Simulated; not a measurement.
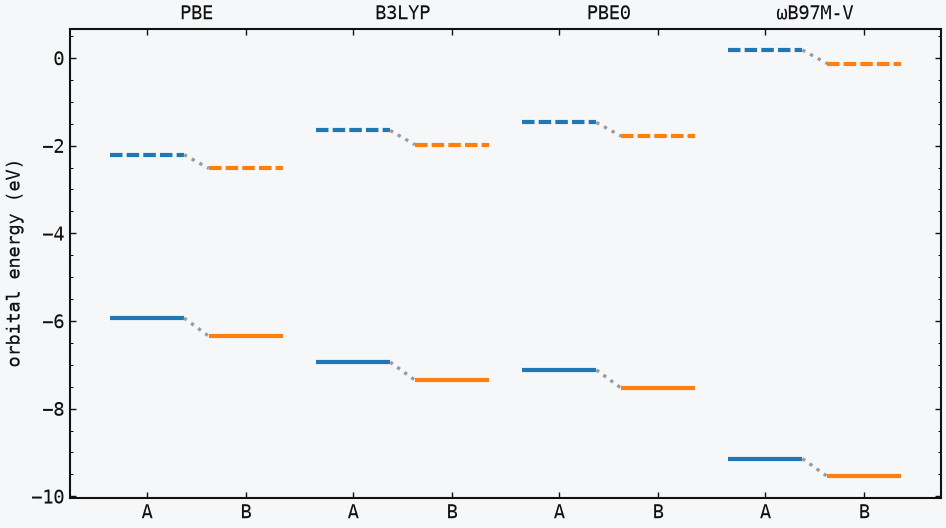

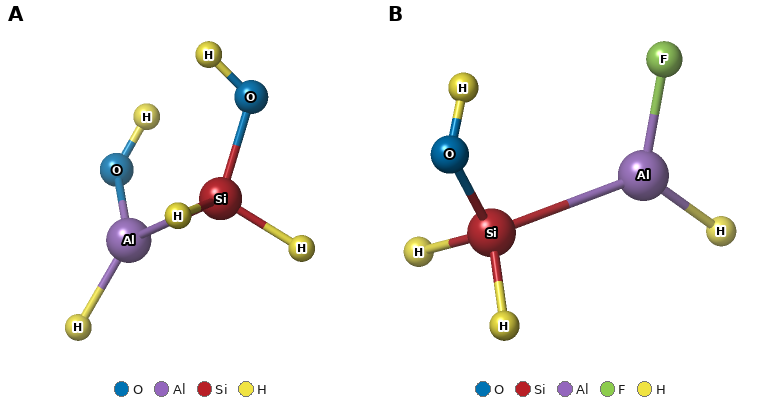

One change: A, AlSiH₅O₂ (SMILES [OH][AlH][SiH2]O), becomes B, AlSiH₄OF (SMILES O[SiH2][AlH][F]). OH on Al is replaced by F. HOMO (solid) and LUMO (dashed) computed in def2-TZVPP at PBE0-D4/def2-TZVP geometries, both minima by their frequencies, gas phase. Empty levels above zero depend strongly on the basis.

Q: What does the change do to HOMO and LUMO?

A: PBE: the HOMO falls by 0.42 eV, the LUMO falls by 0.31 eV, and the separation goes from 3.73 to 3.83 eV. B3LYP: the HOMO falls by 0.41 eV, the LUMO falls by 0.32 eV, and the separation goes from 5.28 to 5.37 eV. PBE0: the HOMO falls by 0.41 eV, the LUMO falls by 0.31 eV, and the separation goes from 5.65 to 5.75 eV. ωB97M-V: the HOMO falls by 0.40 eV, the LUMO falls by 0.31 eV, and the separation goes from 9.32 to 9.42 eV.

Q: Do the functionals agree on the effect?

A: They agree on the direction for both levels; the HOMO shift lies between −0.42 and −0.40 eV and the LUMO shift between −0.32 and −0.31 eV, while the separations themselves differ by up to 5.6 eV between functionals.

Note: one conformer of each flexible molecule.
